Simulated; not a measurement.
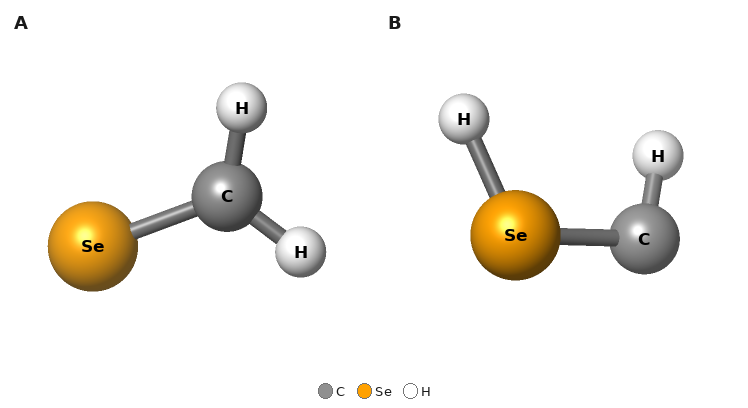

2 stationary structures of one formula. Geometries: PBE0-D4/def2-TZVP. Electronic energies: RHF-CCSD(T) (frozen core)/def2-TZVPP, without zero-point energy. No frequency run is at hand to confirm each as a minimum.

Rank them by energy, lowest first.

Answer. A is lowest (C2v); B lies 2.174 eV above it (Cs).

Of two timed runs behind this (CCSD(T)/def2-TZVPP; inputs of 4 atoms), the shorter needed 6.5 s of wall time and the longer 7 s, on 2 threads of Arm Neoverse V1. The hosts were shared, and the program was a development build.
